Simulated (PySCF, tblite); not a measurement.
**C5H7BF2O: geometry, infrared bands and NMR shifts**

Aim: predict the infrared bands and NMR shifts of C5H7BF2O (`O=C1CC[C@H](B(F)F)C1`).

Computed with tblite 0.8.0 and PySCF 2.14.0, with density-fitted response routines of our own, on a single molecule in the gas phase. Atoms count from 0, in the outputs and in this text.

## 1. The molecule as given

16 atoms, charge 0, multiplicity 1; geometry from: force field or distance geometry start.

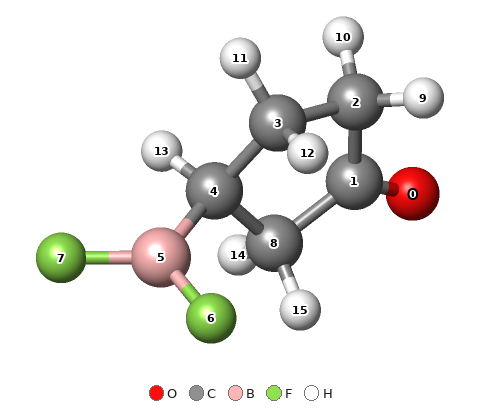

As it starts; oxygen red, carbon grey, boron pink, fluorine green, hydrogen white, atoms numbered; sticks join atoms by distance.

## 2. Optimising the geometry with GFN2-xTB

Job settings and geometry (Å):

```
{"job": {"kind": "relax", "xc": "GFN2-xTB", "basis": "xTB"}, "charge": 0, "multiplicity": 1}
O     -2.579300     0.924200    -0.832900
C     -1.544700     0.429600    -0.467700
C     -1.474400    -0.757200     0.444000
C      0.000100    -0.879600     0.760200
C      0.752700    -0.133100    -0.331800
B      2.145100     0.473300     0.156400
F      2.185000     1.441400     1.231300
F      3.389100     0.062200    -0.464200
C     -0.203300     0.937400    -0.857400
H     -2.086300    -0.581300     1.365400
H     -1.856500    -1.654500    -0.099100
H      0.303400    -1.958500     0.807700
H      0.183600    -0.423700     1.774800
H      0.968500    -0.846900    -1.168900
H     -0.141000     1.043000    -1.962000
H     -0.049600     1.932700    -0.367100
```

Started as:

```bash
OMP_NUM_THREADS=1 python probes_run.py task.json out
```

This one command runs all jobs of the session in turn.

The program printed:

```text
step      E/eV     max force
  0    -792.10542    3.704
  1    -792.61754    2.370
  2    -792.71527    2.918
  3    -792.84635    0.753
  4    -792.87161    0.422
  5    -792.89346    0.298
  6    -792.89703    0.248
  7    -792.89966    0.215
  8    -792.90223    0.122
  9    -792.90354    0.107
 10    -792.90521    0.115
 11    -792.90629    0.114
 12    -792.90757    0.083
 13    -792.90909    0.112
 14    -792.91095    0.115
 15    -792.91275    0.096
 16    -792.91444    0.106
 17    -792.91620    0.125
 18    -792.91810    0.136
 19    -792.91980    0.104
 20    -792.92115    0.095
 21    -792.92228    0.071
 22    -792.92333    0.086
 23    -792.92421    0.079
 24    -792.92493    0.084
 25    -792.92569    0.087
 26    -792.92680    0.092
 27    -792.92827    0.114
 28    -792.92970    0.084
 29    -792.93084    0.097
 30    -792.93193    0.119
 31    -792.93351    0.141
 32    -792.93580    0.156
 33    -792.93820    0.141
 34    -792.93998    0.075
 35    -792.94094    0.060
 36    -792.94160    0.062
 37    -792.94236    0.071
 38    -792.94300    0.060
 39    -792.94338    0.041
 40    -792.94358    0.035
 41    -792.94370    0.034
 42    -792.94379    0.020
 43    -792.94386    0.019
 44    -792.94389    0.018
 45    -792.94393    0.018
 46    -792.94396    0.016
 47    -792.94399    0.015
 48    -792.94401    0.009
```

Hardware: 1 thread of Arm Neoverse V1, shared host.

Relaxation path: (not every step is listed)

| step | energy from step 0 (eV) | largest force (eV/Å) |
| --- | --- | --- |
| 0 | 0.0000 | 3.7036 |
| 1 | -0.5121 | 2.3697 |
| 2 | -0.6099 | 2.9183 |
| 3 | -0.7409 | 0.7529 |
| 4 | -0.7662 | 0.4220 |
| 5 | -0.7880 | 0.2980 |
| 6 | -0.7916 | 0.2478 |
| 7 | -0.7942 | 0.2150 |
| 8 | -0.7968 | 0.1224 |
| 11 | -0.8009 | 0.1140 |
| 14 | -0.8055 | 0.1154 |
| 17 | -0.8108 | 0.1246 |
| 20 | -0.8157 | 0.0949 |
| 23 | -0.8188 | 0.0789 |
| 26 | -0.8214 | 0.0920 |
| 29 | -0.8254 | 0.0966 |
| 32 | -0.8304 | 0.1561 |
| 35 | -0.8355 | 0.0599 |
| 38 | -0.8376 | 0.0598 |
| 41 | -0.8383 | 0.0336 |
| 43 | -0.8384 | 0.0194 |
| 44 | -0.8385 | 0.0180 |
| 45 | -0.8385 | 0.0179 |
| 46 | -0.8385 | 0.0162 |
| 47 | -0.8386 | 0.0150 |
| 48 | -0.8386 | 0.0095 |

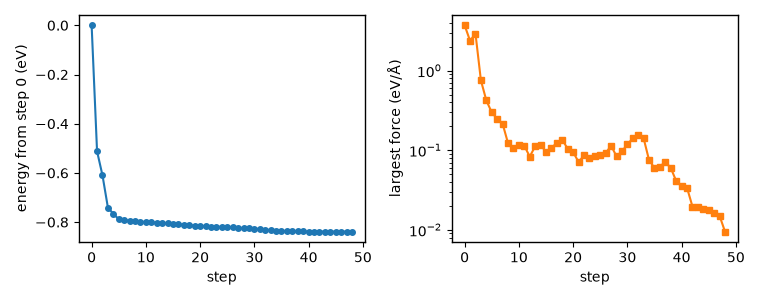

Energy and largest force along the relaxation.

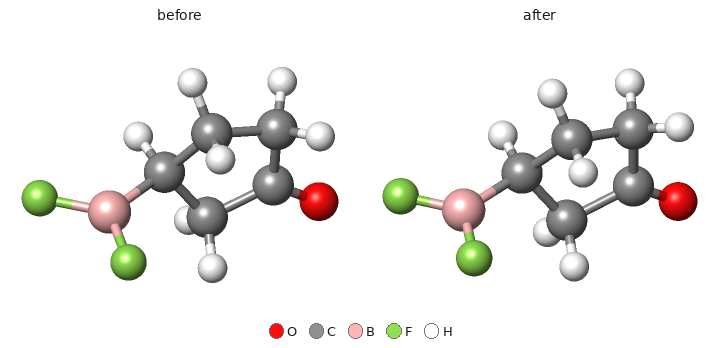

The geometry before (left) and after (right).

Close pairs (by a distance rule), those that changed most:

| bond | before (Å) | after (Å) | change (Å) |
| --- | --- | --- | --- |
| B5–F7 | 1.450 | 1.316 | -0.134 |
| B5–F6 | 1.447 | 1.317 | -0.130 |
| C3–H12 | 1.127 | 1.091 | -0.036 |
| C3–H11 | 1.122 | 1.088 | -0.033 |
| C2–H9 | 1.120 | 1.089 | -0.031 |
| C1–C8 | 1.486 | 1.517 | +0.031 |
| C4–H13 | 1.121 | 1.094 | -0.027 |
| C8–H15 | 1.120 | 1.093 | -0.027 |

The next job starts from the end point, and lists it.

## 3. Vibrational analysis with GFN2-xTB

Job settings and geometry (Å):

```
{"job": {"kind": "ir", "xc": "GFN2-xTB", "basis": "xTB"}, "charge": 0, "multiplicity": 1}
O     -2.624538     0.895920    -0.896631
C     -1.598935     0.424314    -0.490957
C     -1.460747    -0.799515     0.387993
C     -0.007599    -0.798082     0.850577
C      0.759666    -0.152673    -0.325843
B      2.190376     0.397126     0.067936
F      2.360893     1.310143     1.001789
F      3.307832    -0.000783    -0.501863
C     -0.207608     0.957768    -0.774480
H     -2.183895    -0.785101     1.201932
H     -1.675575    -1.673787    -0.231158
H      0.363618    -1.796051     1.075318
H      0.101901    -0.179211     1.742200
H      0.835866    -0.890388    -1.130131
H     -0.093793     1.241405    -1.819497
H     -0.075061     1.857861    -0.168597
```

The program printed:

```text
mode    cm-1     km/mol
  1      12.1      0.76
  2      73.5      8.08
  3     119.7      5.63
  4     128.0      3.59
  5     222.2      0.71
  6     308.1      5.87
  7     440.4      3.04
  8     469.3      9.71
  9     503.7      8.92
 10     541.5     25.88
 11     560.4     34.65
 12     581.9     51.40
 13     751.3      7.93
 14     806.9      3.76
 15     860.5      2.57
 16     908.0     19.41
 17     953.0      3.88
 18     970.3      3.62
 19    1032.5      9.91
 20    1084.7      3.38
 21    1107.0     37.61
 22    1117.2     80.84
 23    1141.5     65.53
 24    1195.0      1.95
 25    1212.6    109.82
 26    1237.7     72.17
 27    1263.0     40.72
 28    1275.6    210.88
 29    1283.3    154.95
 30    1304.5     77.03
 31    1332.1    177.26
 32    1431.5     20.83
 33    1432.5     12.92
 34    1487.2      1.84
 35    1807.1    394.86
 36    2957.1     13.57
 37    2968.3      9.32
 38    2970.3      8.08
 39    2996.6     38.94
 40    3016.3      8.37
 41    3017.8     14.81
 42    3021.4     32.08
```

Hardware: 1 thread of Arm Neoverse V1, shared host.

Which atoms move in the most intense modes:

| cm⁻¹ | km/mol | atoms |
| --- | --- | --- |
| 1117 | 80.8 | C1 30 %, H15 13 %, H14 13 % |
| 1213 | 109.8 | H13 35 %, B5 19 %, H14 11 % |
| 1238 | 72.2 | H14 26 %, C8 20 %, H15 15 %, H13 11 % |
| 1276 | 210.9 | B5 43 %, F6 12 %, H11 10 % |
| 1283 | 154.9 | B5 29 %, H13 18 % |
| 1304 | 77.0 | H13 31 %, H12 25 %, B5 13 % |
| 1332 | 177.3 | H13 21 %, B5 21 %, H12 20 %, C4 17 % |
| 1807 | 394.9 | C1 63 %, O0 37 % |

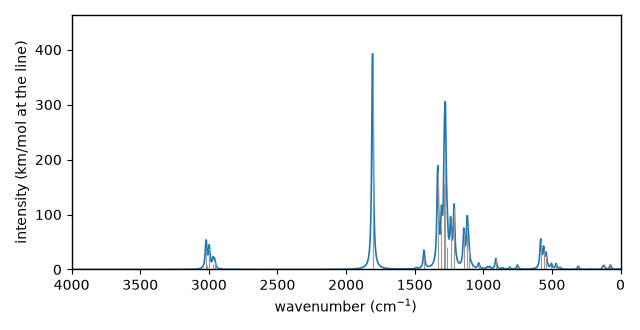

The infrared spectrum from these modes, unscaled. Lines are broadened to a width of 14 cm⁻¹ (Lorentzian).

## 4. Shielding tensors: PBE0/pcSseg-1

Settings changed since step 3:

```diff
@@ -1,2 +1,2 @@
-{"job": {"kind": "ir", "xc": "GFN2-xTB", "basis": "xTB"}, "charge": 0, "multiplicity": 1}
+{"job": {"kind": "nmr", "xc": "PBE0", "basis": "pcSseg-1"}, "charge": 0, "multiplicity": 1}
 O     -2.624538     0.895920    -0.896631
```

Method: GIAO PBE0/pcSseg-1 NMR shielding, non-relativistic, gas phase.

The program printed:

```text
coarse grid: 14120 points
cycle   1  E = -493.8131304644  dE =  1.350e+00  |g| = 9.596e-01  |ddm| = 3.617e+00
cycle   2  E = -493.4190258587  dE =  3.941e-01  |g| = 1.760e+00  |ddm| = 2.521e+00
cycle   3  E = -493.9701379150  dE = -5.511e-01  |g| = 2.621e-01  |ddm| = 1.978e+00
cycle   4  E = -493.9834080521  dE = -1.327e-02  |g| = 6.667e-02  |ddm| = 2.285e-01
cycle   5  E = -493.9841201583  dE = -7.121e-04  |g| = 1.577e-02  |ddm| = 5.255e-02
cycle   6  E = -493.9841652380  dE = -4.508e-05  |g| = 5.888e-03  |ddm| = 1.386e-02
cycle   7  E = -493.9841717369  dE = -6.499e-06  |g| = 1.048e-03  |ddm| = 4.719e-03
final grid: 139272 points
cycle   8  E = -494.0574685705  dE = -5.355e-05  |g| = 1.356e-02  |ddm| = 3.032e-02
cycle   9  E = -494.0573683128  dE =  1.003e-04  |g| = 2.664e-02  |ddm| = 3.050e-02
cycle  10  E = -494.0575045907  dE = -1.363e-04  |g| = 2.114e-03  |ddm| = 2.159e-02
cycle  11  E = -494.0575054941  dE = -9.034e-07  |g| = 2.579e-04  |ddm| = 1.680e-03
cycle  12  E = -494.0575055091  dE = -1.502e-08  |g| = 6.461e-05  |ddm| = 3.114e-04
cycle  13  E = -494.0575055099  dE = -7.774e-10  |g| = 2.370e-05  |ddm| = 6.953e-05
converged SCF energy = -494.0575055099

GIAO shielding tensors (ppm)
atom      isotropic    diamagn.    paramagn.     s11        s22        s33       span
  0 O     -325.619     394.738    -720.357   -931.671   -416.581    371.396   1303.067
  1 C      -33.752     249.069    -282.821   -107.271    -54.485     60.500    167.771
  2 C      146.825     252.126    -105.301    131.609    142.372    166.495     34.886
  3 C      158.959     248.496     -89.537    140.775    160.932    175.168     34.393
  4 C      161.803     255.239     -93.436    148.923    162.932    173.555     24.632
  5 B       71.564     192.760    -121.195     43.467     80.701     90.525     47.058
  6 F      254.291     469.076    -214.785     78.150    297.572    387.151    309.001
  7 F      234.282     465.596    -231.314     55.676    286.892    360.278    304.602
  8 C      144.873     252.568    -107.695    129.206    141.145    164.268     35.062
  9 H       29.434      29.381       0.053     25.401     27.892     35.009      9.607
 10 H       29.638      29.710      -0.072     25.661     27.630     35.622      9.961
 11 H       29.654      30.582      -0.928     24.950     27.852     36.159     11.210
 12 H       29.912      31.482      -1.570     24.716     29.617     35.404     10.687
 13 H       30.119      32.872      -2.753     26.947     27.554     35.855      8.908
 14 H       29.528      30.434      -0.906     25.325     28.197     35.063      9.738
 15 H       29.626      30.975      -1.348     25.248     29.152     34.479      9.231
```

Run time: 39 s. Hardware: 1 thread of Arm Neoverse V1, shared host; peak memory 0.84 GiB.

Shifts follow as δ = σ(reference) − σ, with reference shieldings (ppm) from runs at the same level and on the same kind of geometry: 1H TMS 31.72, 13C TMS 186.9, 19F CFCl3 170.9, 17O H2O 336.1, 11B BF3·OEt2 100.1. The references are single molecules in the gas phase, so shifts against H2O, NH3, PH3, H3PO4 or CFCl3 are not on the usual liquid scales and can be off by tens of ppm. Atoms listed in one row are averaged.

| atoms | environment | σ (ppm) | δ (ppm) | δ scaled to CDCl3 |
| --- | --- | --- | --- | --- |
| C1 | ketone carbonyl carbon | -33.8 | 220.7 | 213.5 |
| C8 | sp3 CH2 α to a carbonyl | 144.9 | 42.1 | 39.1 |
| C2 | sp3 CH2 α to a carbonyl | 146.8 | 40.1 | 37.2 |
| C3 | sp3 CH2 in a ring | 159.0 | 28.0 | 25.4 |
| C4 | sp3 CH bonded to B | 161.8 | 25.1 | 22.6 |
| H9 | hydrogen on an sp3 CH2 α to a carbonyl | 29.43 | 2.28 | 2.26 |
| H14 | hydrogen on an sp3 CH2 α to a carbonyl | 29.53 | 2.19 | 2.17 |
| H15 | hydrogen on an sp3 CH2 α to a carbonyl | 29.63 | 2.09 | 2.08 |
| H10 | hydrogen on an sp3 CH2 α to a carbonyl | 29.64 | 2.08 | 2.07 |
| H11 | hydrogen on an sp3 CH2 in a ring | 29.65 | 2.06 | 2.05 |
| H12 | hydrogen on an sp3 CH2 in a ring | 29.91 | 1.80 | 1.81 |
| H13 | hydrogen on an sp3 CH bonded to B | 30.12 | 1.60 | 1.61 |
| O0 | ketone oxygen | -325.6 | 661.7 | – |
| B5 | boron bonded to C, 2 F | 71.6 | 28.5 | – |
| F6, F7 | fluorine bonded to B | 244.3 | -73.3 | – |

The scaled column applies a straight-line fit of computed shieldings to shifts measured in CDCl3, and one for carbons that bear F (root-mean-square error 0.16 ppm for H, 1.9 ppm for C).

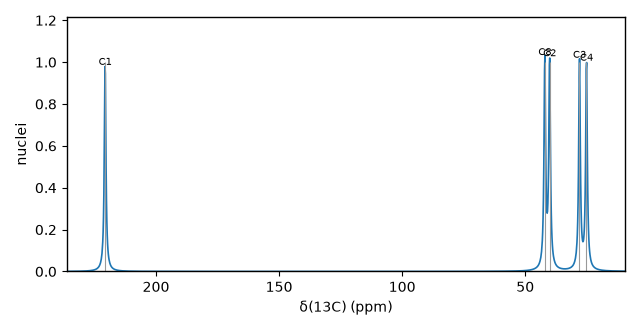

13C lines at the computed shifts, without couplings. Lines are broadened to a width of 0.78 ppm (Lorentzian).

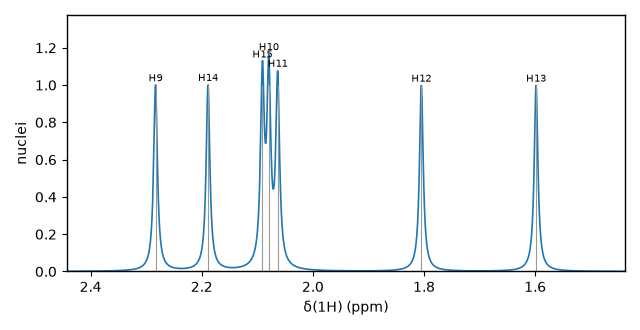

1H lines at the computed shifts, without couplings. Lines are broadened to a width of 0.01 ppm (Lorentzian).

Charges from the same density, by scheme (e):

| atoms | Mulliken | IAO | Hirshfeld | ESP fit |
| --- | --- | --- | --- | --- |
| O0 | -0.34 | -0.40 | -0.24 | -0.53 |
| C1 | 0.18 | 0.40 | 0.17 | 0.63 |
| C2 | -0.21 | -0.33 | -0.08 | -0.30 |
| C3 | -0.21 | -0.25 | -0.07 | 0.00 |
| C4 | -0.50 | -0.30 | -0.10 | -0.14 |
| B5 | 0.81 | 0.74 | 0.32 | 0.63 |
| F6, F7 | -0.28 | -0.31 | -0.14 | -0.28 |
| C8 | -0.20 | -0.32 | -0.08 | -0.22 |

IAO charges:

O0 -0.40; C1 0.40; C2 -0.33; C3 -0.25; C4 -0.30; B5 0.74; F6 -0.31; F7 -0.31; C8 -0.32; H9 0.17; H10 0.17; H11 0.14; H12 0.14; H13 0.15; H14 0.17; H15 0.16

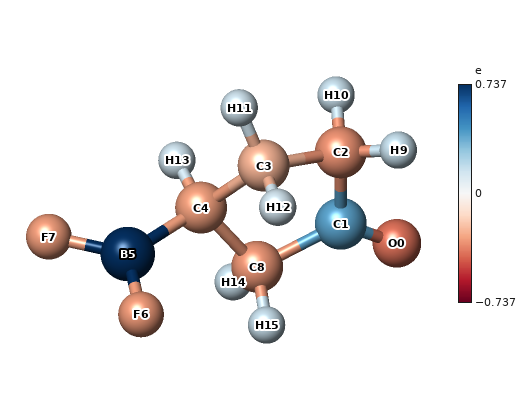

IAO charges, as colours on the atoms.

Mayer bond orders: O0–C1 2.05, C1–C2 0.98, C2–C3 1.03, C3–C4 0.99, C4–B5 0.92, B5–F6 1.12, B5–F7 1.14, C4–C8 1.00, C8–C1 0.98.

Ring of atoms C1, C2, C3, C4, C8: NICS(0) 0.0, NICS(1) -2.9, NICS(1)zz -2.9 ppm (means of both faces).

Orbitals, density, ELF and potential are computed afterwards from the orbital file.

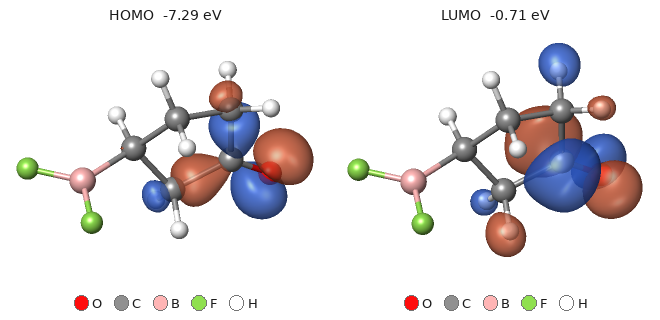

Frontier orbitals at PBE0/pcSseg-1; each surface holds 70 % of the orbital's density, blue and red mark the sign.

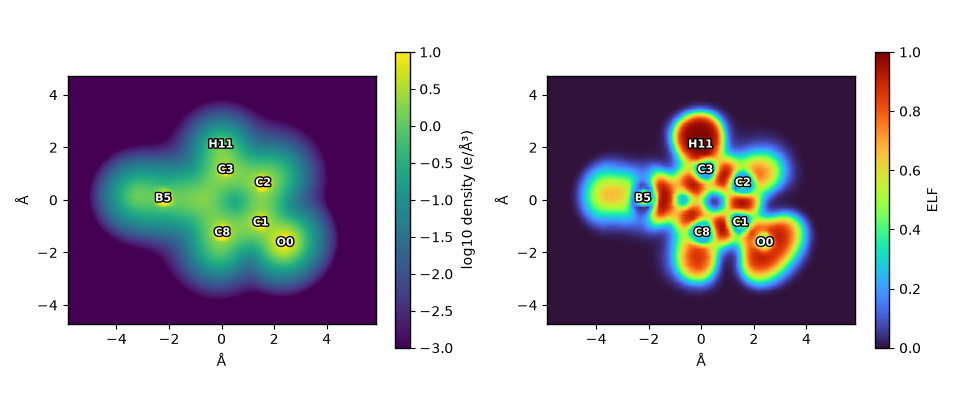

Density (left) and ELF (right) in a plane through or near 7 of the atoms.

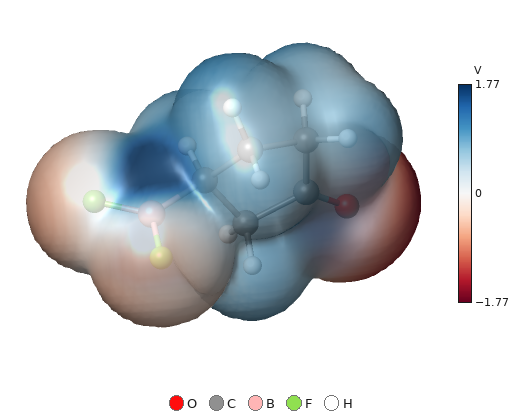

Electrostatic potential on the surface of density 0.002 e/bohr³; red is low, blue high. It runs from -1.61 V near O0 to 1.77 V near B5.

## 5. Summary of results

```
                                                                 quantity                                         value
                                strongest single infrared mode (GFN2-xTB)                         1807 cm⁻¹, 395 km/mol
                                             zero-point energy (GFN2-xTB)                                 74.2 kcal/mol
                                   13C shifts against TMS (PBE0/pcSseg-1)             220.7, 42.1, 40.1, 28.0, 25.1 ppm
                                    1H shifts against TMS (PBE0/pcSseg-1)  2.28, 2.19, 2.09, 2.08, 2.06, 1.80, 1.60 ppm
                                   17O shifts against H2O (PBE0/pcSseg-1)                                     661.7 ppm
                              11B shifts against BF3·OEt2 (PBE0/pcSseg-1)                                      28.5 ppm
19F shifts against CFCl3 (PBE0/pcSseg-1, means over atoms taken as alike)                                     -73.3 ppm
                                    surface potential, least and greatest                            -1.61 V and 1.77 V
```

Relaxing lowered the energy by 0.839 eV in 48 steps; the close pair that moved most is B5–F7, from 1.450 to 1.316 Å. All 42 modes are real, so the xTB geometry is a minimum. The strongest single mode, at 1807 cm⁻¹, moves mainly C1 and O0. Unscaled tight-binding wavenumbers are off by several per cent, some by more. Its intensities can rank the bands wrongly. C1 (ketone carbonyl carbon) lies farthest downfield among carbon, at 220.7 ppm; the double bond to the heteroatom, with no lone-pair donor beside it, deshields it most. At PBE0/pcSseg-1: The largest span, 1303 ppm, is at O0, where the paramagnetic term is -720 ppm. By nearest atom (PBE0/pcSseg-1), the HOMO sits on O0 59 %; C2, C8 about 11 % each and the LUMO on C1 42 %; O0 27 %.
